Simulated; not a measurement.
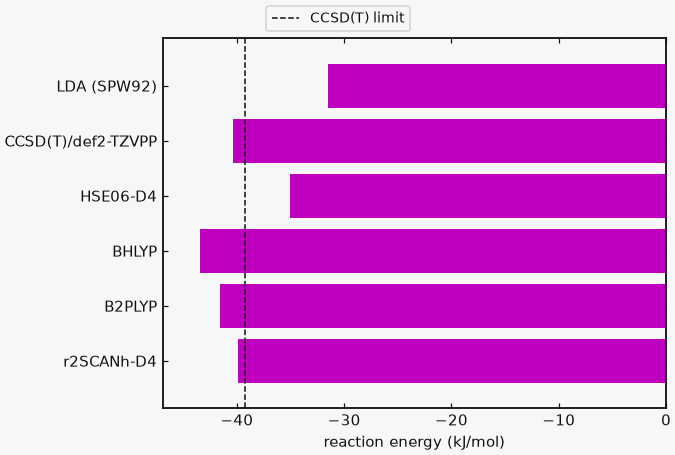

Electronic reaction energy of CH₆FNSi (CN[SiH2]F) + CH₄O (CO) → CH₅FOSi (CO[SiH2]F) + CH₅N (CN) (SMILES in brackets) at several levels (functionals in def2-TZVPP unless a basis is named), isolated molecules at PBE0-D4 triple-zeta geometries, minima by their frequencies, no zero-point or thermal terms. The line is frozen-core CCSD(T) at the basis limit (MP2 extrapolated from triple and quadruple zeta, plus CCSD(T) less MP2 in a smaller set). B2PLYP holds a correlation term that converges slowly with the basis, so part of the distance to the limit is basis error. No dispersion term is added to BHLYP and B2PLYP. The distance of CCSD(T)/def2-TZVPP to the limit includes basis error.

Q: Which level comes closest to the line (CCSD(T) limit), and which misses most?

A: Closest r2SCANh-D4 (−39.9 kJ/mol), against −39.2 kJ/mol; farthest LDA (SPW92) (−31.5 kJ/mol).

Q: Give the values.

A:
| level | kJ/mol | less CCSD(T) limit |
| --- | --- | --- |
| LDA (SPW92) | −31.5 | 7.7 |
| CCSD(T)/def2-TZVPP | −40.3 | −1.1 |
| HSE06-D4 | −35.0 | 4.2 |
| BHLYP | −43.4 | −4.2 |
| B2PLYP | −41.6 | −2.4 |
| r2SCANh-D4 | −39.9 | −0.6 |
| CCSD(T) limit | −39.2 | 0.0 |

Note: one conformer of each flexible molecule.
